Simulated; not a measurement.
**Simulated STM of Pb(110)-(1x3) missing row**

Wanted: filled- and empty-state images of Pb(110)-(1x3) missing row.

Method: plane-wave DFT, PBE, built-in PAW, in the first sound run; inputs show where later runs differ.

## Step 1: The starting structure

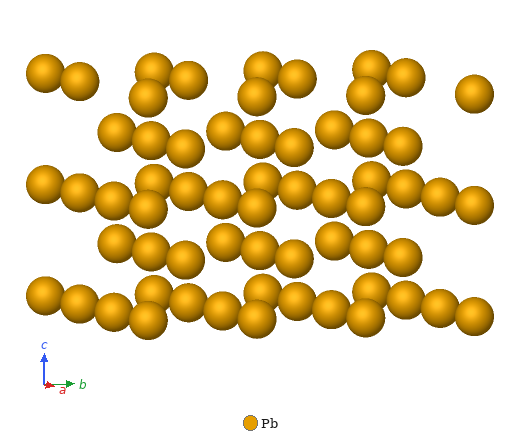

The cell as given, from the side, with the c axis up (lead orange). 1×3×1 cells are drawn. Some periodic images of atoms are drawn too.

The cell holds 14 atoms: 14 Pb. Cell: a = 14.850 Å, b = 3.500 Å, c = 24.000 Å, α = 90.0°, β = 90.0°, γ = 90.0°. Vacuum lies along c.

Coordinates:

```cif
data_structure
_symmetry_space_group_name_H-M 'P 1'
_symmetry_Int_Tables_number 1
_cell_length_a 14.8500
_cell_length_b 3.5002
_cell_length_c 24.0004
_cell_angle_alpha 90.000
_cell_angle_beta 90.000
_cell_angle_gamma 90.000
_cell_volume 1247.48
loop_
_atom_site_label
_atom_site_type_symbol
_atom_site_fract_x
_atom_site_fract_y
_atom_site_fract_z
_atom_site_occupancy
Pb1 Pb 0.00000 0.00000 0.35416 1
Pb2 Pb 0.33333 0.00000 0.35416 1
Pb3 Pb 0.66667 0.00000 0.35416 1
Pb4 Pb 0.16667 0.50000 0.42708 1
Pb5 Pb 0.50000 0.50000 0.42708 1
Pb6 Pb 0.83333 0.50000 0.42708 1
Pb7 Pb 0.00000 0.00000 0.50000 1
Pb8 Pb 0.33333 0.00000 0.50000 1
Pb9 Pb 0.66667 0.00000 0.50000 1
Pb10 Pb 0.16667 0.50000 0.57292 1
Pb11 Pb 0.50000 0.50000 0.57292 1
Pb12 Pb 0.83333 0.50000 0.57292 1
Pb13 Pb 0.00000 0.00000 0.64584 1
Pb14 Pb 0.33333 0.00000 0.64584 1
```

## Step 2: Relaxation

The structure is relaxed first, because levels and dipoles at a surface follow the positions of the outer atoms.

The input, input.yaml:

```yaml
crystal:
  lattice:
    - [14.85, 0.0, 0.0]
    - [0.0, 3.5001785669, 0.0]
    - [0.0, 0.0, 24.0003571337]
  atoms:
    - { symbol: Pb, position: [0.0, 0.0, 0.3541613965] }
    - { symbol: Pb, position: [0.33333333, 0.0, 0.3541613965] }
    - { symbol: Pb, position: [0.66666667, 0.0, 0.3541613965] }
    - { symbol: Pb, position: [0.16666667, 0.5, 0.4270806983] }
    - { symbol: Pb, position: [0.5, 0.5, 0.4270806983] }
    - { symbol: Pb, position: [0.83333333, 0.5, 0.4270806983] }
    - { symbol: Pb, position: [0.0, 0.0, 0.5] }
    - { symbol: Pb, position: [0.33333333, 0.0, 0.5] }
    - { symbol: Pb, position: [0.66666667, 0.0, 0.5] }
    - { symbol: Pb, position: [0.16666667, 0.5, 0.5729193017] }
    - { symbol: Pb, position: [0.5, 0.5, 0.5729193017] }
    - { symbol: Pb, position: [0.83333333, 0.5, 0.5729193017] }
    - { symbol: Pb, position: [0.0, 0.0, 0.6458386035] }
    - { symbol: Pb, position: [0.33333333, 0.0, 0.6458386035] }
kpoints:
  mp_grid: { grid: [2, 8, 1] }
hamiltonian:
  xc: pbe
scf:
  occupations: { method: fermi_dirac, width: 0.1 }
  convergence: { dr2_threshold: 1.0e-08 }
efield:
  axis: 3
  dipole_correction: true
  ramp_position: 0.97
  ramp_width: 0.06
relax:
  f_tol: 0.015
  max_steps: 90
  constraints: [{ sites: [0, 1, 2, 3, 4, 5] }]
output:
  write_potential: true
  write_density: true
  volumetric_format: npy
```

Started as:

```
> dft run input.yaml --threads 4 --pin off --max-ram 6144MiB --backend cpu --events-out ev --progress --plain --runs-dir out
```

Numbers of over 12 decimals in the logs are rounded to 6 here.

Log:

```text
Engine: dft, x86_64-unknown-linux-gnu
Pseudopotentials: kind: paw
Pseudopotential: Pb, paw, valence charge 14, recommended cutoff 420 eV (normal), Pb.paw
Functional definition: PBE
  parameter kappa = 0.804
  parameter beta = 0.066725
  exchange = pbe_x(kappa = kappa, mu = beta*pi^2/3)
  correlation = pbe_c(beta = beta)
Crystal: 14 atoms, lattice volume = 1247.482 Å³
Basis set: ecut = 420 eV, 24359 PW (Γ), exchange–correlation on 200×48×324 points (8 copies of the dense FFT grid, shifted against one another)
Bands: 118, of which v1, the nominal top of the filled ones, is band 98 counted from 1 (97 counted from 0)
Symmetry: 4 space group operations
Space group: Pmm2 (ITA 25), of the structure as read, at distance tolerance 1.1e-4 Å
k-points: 10 of 16
Non-local potential: Pb, projectors of the file, l = 0: 2, l = 1: 2, l = 2: 2, l = 3: 2
PAW form: soft (Blöchl's): semilocal exchange-correlation on the pseudo side does not see the compensation charge
PAW one-centre angular grid: Pb, 590 points (default); XC on 64 Gauss nodes
Initial density: superposition of atomic densities (neutral atoms: chi_scale 0, normalization atom), corrected by the library's trained network
Initial wavefunctions: pseudopotential atomic-orbital guess
Functional: x = pbe(κ = 0.804, μ = 0.219515), c = pbe(β = 0.066725)
SCF iter   1: F=—  HF=-166687.677082 eV  |F-HF|=—  |Δ(HF+E_count)|=         —  Δρ=8.71e-4  dr2=4.48e-2  ethr=1.77e-3  p=-0.017 e·Å  D=-2.42e-3 V/Å  ΔV_dip=0.06 eV  dr2_dipole=2.95e-3  V_vac-E_F(+/−)=3.63/3.57 eV  ⟨swp⟩=7.8  Hψ=4808  notcnv=0
efield: sawtooth ramp at fractional position 0.9700 (set: `efield.ramp_position`, or a place that a band, a saddle search or an elastic batch's reference lends), width 0.0600; the density the first Hamiltonian is built on has a dipole p = -0.017 e·Å; the dipole correction subtracts the counter field D = -2.42e-3 V/Å, which shifts the + side's vacuum level by +0.06 eV against the − side's; the planar-averaged density in the ramp window peaks in size at 1.5e-5 e/Å³
preconditioner: auto → LDOS  [metal: Δε(μ)=0.052 eV  Ē_g=15.526 eV  σ=0.100 eV  W_gap=0.13  n_scr=156 (ndim 8)  ℏωp=14.7 eV  f_vac=0.586  D(μ)=9.04/eV (n_scr^D=36)  β→1.0]
SCF iter   2: F=—  HF=-166687.682418 eV  |F-HF|=—  |Δ(HF+E_count)|=   5.34e-3  Δρ=4.26e-4  dr2=5.38e-3  ethr=2.28e-5  p=-0.017 e·Å  D=-2.50e-3 V/Å  ΔV_dip=0.06 eV  dr2_dipole=3.33e-4  V_vac-E_F(+/−)=3.66/3.60 eV  ⟨swp⟩=2.5  Hψ=2443  notcnv=0  defer=19
SCF iter   3: F=—  HF=-166687.682542 eV  |F-HF|=—  |Δ(HF+E_count)|=   1.24e-4  Δρ=2.60e-4  dr2=1.59e-3  ethr=2.74e-6  p=-0.018 e·Å  D=-2.55e-3 V/Å  ΔV_dip=0.06 eV  dr2_dipole=2.00e-7  V_vac-E_F(+/−)=3.66/3.60 eV  ⟨swp⟩=2.0  Hψ=2189  notcnv=0  defer=19
SCF iter   4: F=—  HF=-166687.682227 eV  |F-HF|=—  |Δ(HF+E_count)|=   3.15e-4  Δρ=6.71e-5  dr2=1.52e-4  ethr=8.11e-7  p=-0.017 e·Å  D=-2.41e-3 V/Å  ΔV_dip=0.06 eV  dr2_dipole=7.15e-7  V_vac-E_F(+/−)=3.67/3.61 eV  ⟨swp⟩=2.0  Hψ=2118  notcnv=0  defer=19
SCF iter   5: F=—  HF=-166687.682233 eV  |F-HF|=—  |Δ(HF+E_count)|=   6.30e-6  Δρ=2.72e-5  dr2=2.38e-5  ethr=7.74e-8  p=-0.016 e·Å  D=-2.33e-3 V/Å  ΔV_dip=0.06 eV  dr2_dipole=2.62e-7  V_vac-E_F(+/−)=3.67/3.61 eV  ⟨swp⟩=2.5  Hψ=2144  notcnv=0  defer=19
SCF iter   6: F=—  HF=-166687.682186 eV  |F-HF|=—  |Δ(HF+E_count)|=   4.68e-5  Δρ=6.56e-6  dr2=1.25e-6  ethr=1.21e-8  p=-0.016 e·Å  D=-2.30e-3 V/Å  ΔV_dip=0.06 eV  dr2_dipole=1.60e-8  V_vac-E_F(+/−)=3.67/3.61 eV  ⟨swp⟩=2.4  Hψ=2161  notcnv=0  defer=19
SCF iter   7: F=—  HF=-166687.682230 eV  |F-HF|=—  |Δ(HF+E_count)|=   4.35e-5  Δρ=1.85e-6  dr2=8.99e-8  ethr=6.40e-10  p=-0.016 e·Å  D=-2.29e-3 V/Å  ΔV_dip=0.05 eV  dr2_dipole=1.01e-11  V_vac-E_F(+/−)=3.67/3.61 eV  ⟨swp⟩=2.0  Hψ=2171  notcnv=0  defer=19
SCF iter   8: F=-166687.682230 eV  HF=-166687.682230 eV  |F-HF|=3.78e-9  |Δ(HF+E_count)|=   3.27e-8  Δρ=6.13e-7  dr2=8.77e-9  ethr=5.10e-12  p=-0.016 e·Å  D=-2.29e-3 V/Å  ΔV_dip=0.05 eV  dr2_dipole=9.59e-14  V_vac-E_F(+/−)=3.67/3.61 eV  ⟨swp⟩=8.5  Hψ=9235  notcnv=0
SCF 1 converged in 8 iterations: F = -166687.682230 eV  dr2 = 8.77e-9
  greatest PAW one-centre occupation: 0.979 electrons in one spin orbital (limit 2), on the Pb atom at site 2 (counted from 0), in its partial waves of l = 2
relax step   1: F+E_penalty+E_count = -166687.68222992 eV  Δ(F+E_penalty+E_count) = +0.000e0 eV  max|allowed force component| = 3.324e-1 eV/Å  Δτ_max = 0.0000 Å  (8 SCF iters, accepted)
Initial density: handed on by an earlier stage of this run
Initial wavefunctions: those handed on with the density
iter 1 solved again at ethr=8.25e-6 eV; its pass at ethr=3.10e-3 eV (dr2=1.62e-2 eV) is discarded
SCF iter   1: F=—  HF=-166687.753168 eV  |F-HF|=—  |Δ(HF+E_count)|=         —  Δρ=6.24e-4  dr2=1.97e-2  ethr=8.25e-6  p=-0.016 e·Å  D=-2.29e-3 V/Å  ΔV_dip=0.05 eV  dr2_dipole=5.58e-3  V_vac-E_F(+/−)=3.68/3.62 eV  ⟨swp⟩=2.0  Hψ=3879  notcnv=0  defer=20
efield: sawtooth ramp at fractional position 0.9700 (set: `efield.ramp_position`, or a place that a band, a saddle search or an elastic batch's reference lends), width 0.0600; the density the first Hamiltonian is built on has a dipole p = -0.016 e·Å; the dipole correction subtracts the counter field D = -2.29e-3 V/Å, which shifts the + side's vacuum level by +0.05 eV against the − side's; the planar-averaged density in the ramp window peaks in size at 4.1e-7 e/Å³
preconditioner: auto → LDOS  [metal: Δε(μ)=0.030 eV  Ē_g=15.554 eV  σ=0.100 eV  W_gap=0.07  n_scr=156 (ndim 8)  ℏωp=14.7 eV  f_vac=0.589  D(μ)=8.55/eV (n_scr^D=32)  β→1.0]
SCF iter   2: F=—  HF=-166687.751645 eV  |F-HF|=—  |Δ(HF+E_count)|=   1.52e-3  Δρ=1.77e-4  dr2=7.83e-4  ethr=8.25e-6  p=-0.024 e·Å  D=-3.53e-3 V/Å  ΔV_dip=0.08 eV  dr2_dipole=1.64e-6  V_vac-E_F(+/−)=3.70/3.62 eV  ⟨swp⟩=2.0  Hψ=1322  notcnv=0  defer=20
SCF iter   3: F=—  HF=-166687.751711 eV  |F-HF|=—  |Δ(HF+E_count)|=   6.67e-5  Δρ=9.45e-5  dr2=2.12e-4  ethr=3.99e-7  p=-0.025 e·Å  D=-3.58e-3 V/Å  ΔV_dip=0.09 eV  dr2_dipole=4.63e-6  V_vac-E_F(+/−)=3.70/3.62 eV  ⟨swp⟩=2.0  Hψ=2148  notcnv=0  defer=20
SCF iter   4: F=—  HF=-166687.751666 eV  |F-HF|=—  |Δ(HF+E_count)|=   4.58e-5  Δρ=2.25e-5  dr2=9.41e-6  ethr=1.08e-7  p=-0.024 e·Å  D=-3.52e-3 V/Å  ΔV_dip=0.08 eV  dr2_dipole=1.65e-7  V_vac-E_F(+/−)=3.70/3.62 eV  ⟨swp⟩=2.0  Hψ=2138  notcnv=0  defer=20
SCF iter   5: F=—  HF=-166687.751662 eV  |F-HF|=—  |Δ(HF+E_count)|=   4.00e-6  Δρ=8.99e-6  dr2=2.01e-6  ethr=4.80e-9  p=-0.024 e·Å  D=-3.51e-3 V/Å  ΔV_dip=0.08 eV  dr2_dipole=1.08e-7  V_vac-E_F(+/−)=3.70/3.62 eV  ⟨swp⟩=2.1  Hψ=2181  notcnv=0  defer=20
[...]
SCF iter   6: F=—  HF=-166687.757250 eV  |F-HF|=—  |Δ(HF+E_count)|=   3.32e-8  Δρ=1.28e-6  dr2=3.52e-8  ethr=1.01e-10  p=-0.027 e·Å  D=-3.91e-3 V/Å  ΔV_dip=0.09 eV  dr2_dipole=9.92e-10  V_vac-E_F(+/−)=3.71/3.62 eV  ⟨swp⟩=2.0  Hψ=1948  notcnv=0  defer=23
SCF iter   7: F=-166687.757250 eV  HF=-166687.757250 eV  |F-HF|=9.31e-10  |Δ(HF+E_count)|=   4.02e-9  Δρ=2.23e-7  dr2=1.49e-9  ethr=5.10e-12  p=-0.027 e·Å  D=-3.91e-3 V/Å  ΔV_dip=0.09 eV  dr2_dipole=3.73e-11  V_vac-E_F(+/−)=3.71/3.62 eV  ⟨swp⟩=9.8  Hψ=8304  notcnv=0
SCF 3 converged in 7 iterations: F = -166687.757250 eV  dr2 = 1.49e-9
relax step   3: F+E_penalty+E_count = -166687.75725025 eV  Δ(F+E_penalty+E_count) = -5.589e-3 eV  max|allowed force component| = 2.208e-2 eV/Å  Δτ_max = 0.0506 Å  (7 SCF iters, accepted)
SCF iter   1: F=—  HF=-166687.757611 eV  |F-HF|=—  |Δ(HF+E_count)|=         —  Δρ=6.84e-5  dr2=1.12e-4  ethr=1.51e-6  p=-0.027 e·Å  D=-3.91e-3 V/Å  ΔV_dip=0.09 eV  dr2_dipole=6.44e-6  V_vac-E_F(+/−)=3.71/3.62 eV  ⟨swp⟩=3.4  Hψ=2640  notcnv=0  defer=23
efield: sawtooth ramp at fractional position 0.9700 (set: `efield.ramp_position`, or a place that a band, a saddle search or an elastic batch's reference lends), width 0.0600; the density the first Hamiltonian is built on has a dipole p = -0.027 e·Å; the dipole correction subtracts the counter field D = -3.91e-3 V/Å, which shifts the + side's vacuum level by +0.09 eV against the − side's; the planar-averaged density in the ramp window peaks in size at 3.4e-7 e/Å³
preconditioner: auto → LDOS  [metal: Δε(μ)=0.020 eV  Ē_g=15.554 eV  σ=0.100 eV  W_gap=0.05  n_scr=156 (ndim 8)  ℏωp=14.7 eV  f_vac=0.590  D(μ)=8.43/eV (n_scr^D=32)  β→1.0]
SCF iter   2: F=—  HF=-166687.757604 eV  |F-HF|=—  |Δ(HF+E_count)|=   6.85e-6  Δρ=2.31e-5  dr2=1.56e-5  ethr=5.70e-8  p=-0.026 e·Å  D=-3.84e-3 V/Å  ΔV_dip=0.09 eV  dr2_dipole=1.17e-6  V_vac-E_F(+/−)=3.71/3.62 eV  ⟨swp⟩=2.3  Hψ=2122  notcnv=0  defer=23
SCF iter   3: F=—  HF=-166687.757610 eV  |F-HF|=—  |Δ(HF+E_count)|=   5.78e-6  Δρ=1.24e-5  dr2=3.34e-6  ethr=7.98e-9  p=-0.026 e·Å  D=-3.83e-3 V/Å  ΔV_dip=0.09 eV  dr2_dipole=1.20e-7  V_vac-E_F(+/−)=3.71/3.62 eV  ⟨swp⟩=2.0  Hψ=2147  notcnv=0  defer=23
SCF iter   4: F=—  HF=-166687.757609 eV  |F-HF|=—  |Δ(HF+E_count)|=   4.99e-7  Δρ=1.93e-6  dr2=6.35e-8  ethr=1.71e-9  p=-0.026 e·Å  D=-3.83e-3 V/Å  ΔV_dip=0.09 eV  dr2_dipole=9.75e-12  V_vac-E_F(+/−)=3.71/3.62 eV  ⟨swp⟩=2.0  Hψ=2138  notcnv=0  defer=23
SCF iter   5: F=—  HF=-166687.757609 eV  |F-HF|=—  |Δ(HF+E_count)|=   9.32e-8  Δρ=8.40e-7  dr2=1.76e-8  ethr=5.10e-12  p=-0.026 e·Å  D=-3.83e-3 V/Å  ΔV_dip=0.09 eV  dr2_dipole=8.90e-10  V_vac-E_F(+/−)=3.71/3.62 eV  ⟨swp⟩=10.6  Hψ=8896  notcnv=0
SCF iter   6: F=-166687.757609 eV  HF=-166687.757609 eV  |F-HF|=7.86e-10  |Δ(HF+E_count)|=   5.03e-9  Δρ=2.48e-7  dr2=1.30e-9  ethr=5.10e-12  p=-0.026 e·Å  D=-3.83e-3 V/Å  ΔV_dip=0.09 eV  dr2_dipole=1.21e-11  V_vac-E_F(+/−)=3.71/3.62 eV  ⟨swp⟩=9.4  Hψ=7665  notcnv=0
SCF 4 converged in 6 iterations: F = -166687.757609 eV  dr2 = 1.30e-9
relax step   4: F+E_penalty+E_count = -166687.75760940 eV  Δ(F+E_penalty+E_count) = -3.592e-4 eV  max|allowed force component| = 5.412e-3 eV/Å  Δτ_max = 0.0117 Å  (6 SCF iters, accepted)
NSCF: frozen V_eff on 10 k-points
the band table was solved once a step of the walk had ended and its energy, with any forces and stress, was formed, with the checks that follow a solve (5617 applications of the Hamiltonian). They found nothing against the state; the energy, forces and stress were not computed again (output.eigenvalues in the input reference)
WARN: The output density's exchange-correlation potential varies sharply where the density is thin. Do not read a vacuum level from v_tot or v_xc, or from such a field of the output density. On a cell that repeats whose density bears no net charge and no dipole along the vacuum's axis use v_es (v_loc + v_h of the components); under efield.dipole_correction with no amplitude use v_es + v_field, which holds any externa [...]
SCF converged after 6 iterations
Free energy (F): -166687.757609 eV
Harris-Foulkes:  -166687.757609 eV  (|F-HF|=7.86e-10)
Internal energy: -166687.492236 eV  (E = F + TS)
E sigma→0 (E₀):  -166687.624922 eV
Entropy (-TS):   -0.265374 eV (-18.955 meV/atom)
Fermi energy:    1.309836 eV
Dipole field:    D = -0.003832 V/Å  (p = -0.026419 e·Å, saw-weighted, corrected)
Work function:   Φ+ = 3.7094 eV   Φ− = 3.6174 eV
Levels:          The Fermi level and band energies are counted from a zero that moves with the ramp; work functions are not
--- Per-component energies (eV) ---
  E_band       = -2390.876126
  E_kinetic    = 4035.676599
  E_local      = -131106.247828  (includes V_loc(G=0)·N_el)
  E_nonlocal   = 4893.239554
  E_hartree    = 63159.366861
  E_xc         = -3083.762018
  E_vxc        = -1845.022175  (∫ρ·V_xc dr)
  E_paw        = -145678.173036  (= ΣΔE_a)
  E_vpaw       = -4687.067729  (= ΣTr[D̂ρ^β])
  E_aug_tail   = 0.000680  (compensation charges beyond the density's cutoff)
  E_efield     = 0.000051  (sawtooth field / dipole correction)
  E_vefield    = -0.190076  (∫n·V_field dr)
  E_ewald      = 41092.406903
  E_smearing   = -0.265374  (= −TS)
  E_closure    = -0.000000  (closes the sum)
  Σ components = -166687.757609   (vs F -166687.757609, Δ=0.00e0)
--- Forces (eV/Å), atoms counted from 1 ---
  atom   1  Pb    -0.03920817     0.00000000     0.27421452
  atom   2  Pb     0.03920817     0.00000000     0.27421452
  atom   3  Pb     0.00000000     0.00000000     0.29354300
  atom   4  Pb     0.00000000    -0.00000000    -0.24405357
  atom   5  Pb     0.01358392    -0.00000000    -0.29781825
  atom   6  Pb    -0.01358392    -0.00000000    -0.29781825
  atom   7  Pb     0.00541212     0.00000000     0.00048723
  atom   8  Pb    -0.00541212     0.00000000     0.00048723
  atom   9  Pb     0.00000000    -0.00000000    -0.00085277
  atom  10  Pb     0.00000000     0.00000000     0.00257584
  atom  11  Pb     0.00139647    -0.00000000    -0.00340427
  atom  12  Pb    -0.00139647    -0.00000000    -0.00340427
  atom  13  Pb     0.00056602     0.00000000     0.00091412
  atom  14  Pb    -0.00056602     0.00000000     0.00091412
  max |Σ_I F_I| component: 8.03e-7 eV/Å
--- Band table (eV; the first three rows and the last of 10) ---
  k-point 0: bands = [... 94 lower, 0.6783, 1.2088, 1.8629, 2.1536, 2.2543, 2.7482, 3.0739, 3.2144, ... 16 higher]
  k-point 1: bands = [... 94 lower, 0.7895, 1.3668, 1.8347, 1.9309, 2.2700, 2.3978, 2.7289, 2.7530, ... 16 higher]
  k-point 2: bands = [... 94 lower, 0.7510, 0.9161, 1.1648, 1.3028, 1.3691, 1.5855, 1.6146, 1.8462, ... 16 higher]
  k-point 9: bands = [... 94 lower, -0.6336, -0.5249, -0.4386, -0.1460, 0.9255, 1.2042, 1.7225, 1.8284, ... 16 higher]
--- Relaxed structure (4 steps of the walk, 4 accepted, 0 SCFs on fresh bases) ---
  F+E_penalty+E_count = -166687.75760940 eV   max|allowed force component| = 5.412e-3 eV/Å
  atoms:
    - { symbol: Pb, position: [1.666666669754489e-9, 0.0, 0.3541613965] }
    - { symbol: Pb, position: [0.333333, 0.0, 0.3541613965] }
    - { symbol: Pb, position: [0.666667, 0.0, 0.3541613965] }
    - { symbol: Pb, position: [0.166667, 0.500000, 0.4270806983] }
    - { symbol: Pb, position: [0.500000, 0.500000, 0.4270806983] }
    - { symbol: Pb, position: [0.833333, 0.500000, 0.4270806983] }
    - { symbol: Pb, position: [-0.000235066, 3.006378583511033e-19, 0.500790] }
    - { symbol: Pb, position: [0.333568, 3.0063785835110443e-19, 0.500790] }
    - { symbol: Pb, position: [0.666667, -2.1187720973005052e-19, 0.499443] }
    - { symbol: Pb, position: [0.166667, 0.500000, 0.578899] }
    - { symbol: Pb, position: [0.497798, 0.500000, 0.573059] }
    - { symbol: Pb, position: [0.835536, 0.500000, 0.573059] }
    - { symbol: Pb, position: [-0.0039871, -1.739745834292646e-18, 0.641268] }
    - { symbol: Pb, position: [0.337320, -1.739745834292644e-18, 0.641268] }
```

It took 99 s on 4 threads of Intel Xeon Platinum 8488C (Sapphire Rapids), shared host; peak memory 3.2 GiB; 6.3 min of CPU time.

Step by step:

| step | energy less that of the first step (eV) | largest force component (eV/Å) |
| --- | --- | --- |
| 1 | 0.0000 | 0.3324 |
| 2 | -0.0694 | 0.0952 |
| 3 | -0.0750 | 0.0221 |
| 4 | -0.0754 | 0.0054 |

The run keeps the 4 symmetry operations that it works with, so distortions that break them were not tested.

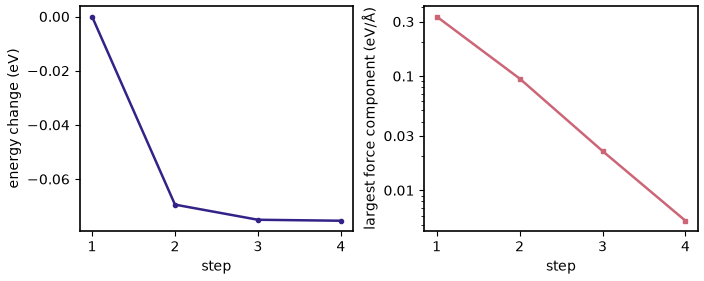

Energy and largest force along the relaxation.

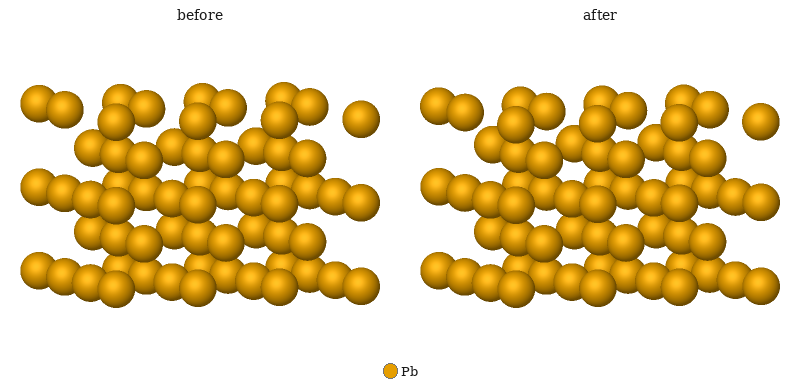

The structure before and after the relaxation, drawn at the same scale.

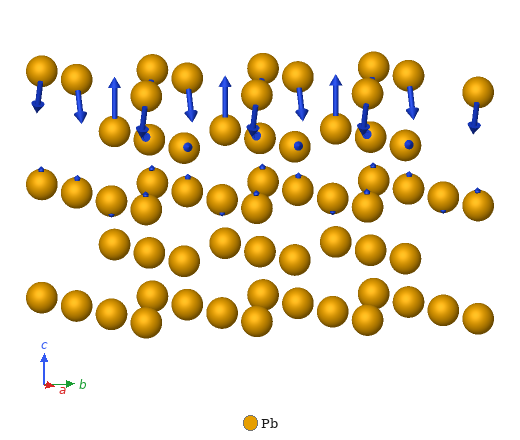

Displacements in the relaxation, exaggerated; the longest in the cell stands for 0.14 Å. 1×3×1 cells are drawn. Some periodic images of atoms are drawn too.

The atoms that moved most (Å):

| atom | dx | dy | dz | length |
| --- | --- | --- | --- | --- |
| Pb10 | 0.000 | 0.000 | 0.144 | 0.144 |
| Pb14 | 0.059 | 0.000 | -0.110 | 0.125 |
| Pb13 | -0.059 | 0.000 | -0.110 | 0.125 |
| Pb12 | 0.033 | 0.000 | 0.003 | 0.033 |
| Pb11 | -0.033 | 0.000 | 0.003 | 0.033 |
| Pb8 | 0.003 | 0.000 | 0.019 | 0.019 |
| Pb7 | -0.003 | 0.000 | 0.019 | 0.019 |
| Pb9 | 0.000 | 0.000 | -0.013 | 0.013 |

Numbers from this step:

```
energy at zero smearing        : -166687.6249 eV
work function, upper face      : 3.709 eV
work function, lower face      : 3.617 eV
dipole along the normal        : -0.02642 e·Å
step between the vacuum levels : 0.09198 eV
```

The relaxation took 4 steps and lowered the energy by 0.075 eV; the largest force on the free atoms ends at 0.0054 eV/Å.

The work function of the upper face is 3.71 eV.

(Part 1 of 3 ends here.)

[Logs are printed without paths, hosts, clocks, repeated set-up lines and the standing remarks that a program may print on its own settings, such as how far it seeks lower states.]

[Hosts, paths, dates, database ids (printed as entryN), source tags and the programs' standing remarks are cut or masked in the printed files.]
